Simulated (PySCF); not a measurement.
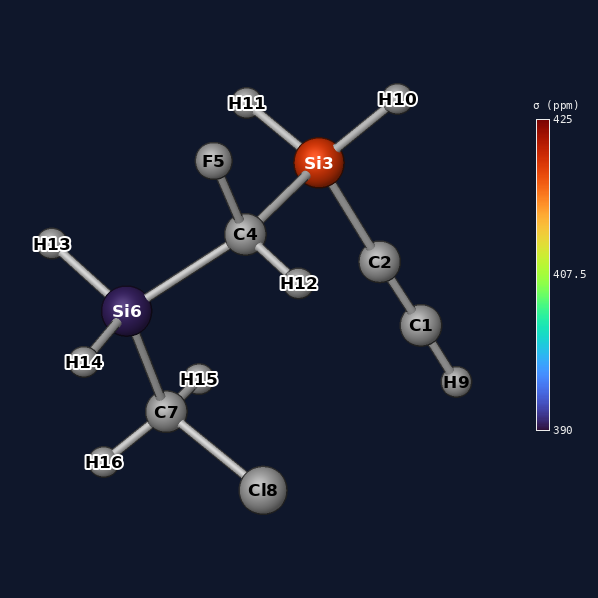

Atoms are coloured by their isotropic NMR shieldings (Si only, the others grey). Computed geometry: GFN2-xTB optimisation. No frequency run is at hand to confirm it as a minimum. Level of theory: GIAO PBE0/pcSseg-1 NMR shielding, non-relativistic, gas phase (PySCF 2.14.0).

Give the isotropic NMR shieldings of the Si atoms atom by atom.

```tsv
atom	σ (ppm)
Si3	420.2
Si6	390.8
```

The geometry is semi-empirical. Around Si such bond lengths and angles can be off by a tenth of an ångström or more and by several degrees, and values that hang on the shape move with them.

Timing: the PBE0/pcSseg-1 NMR shielding run behind this (16 atoms in its input) needed 64 s (wall time) on one thread of Arm Neoverse N1, with a peak memory of 0.88 GiB. The host was shared with other jobs.
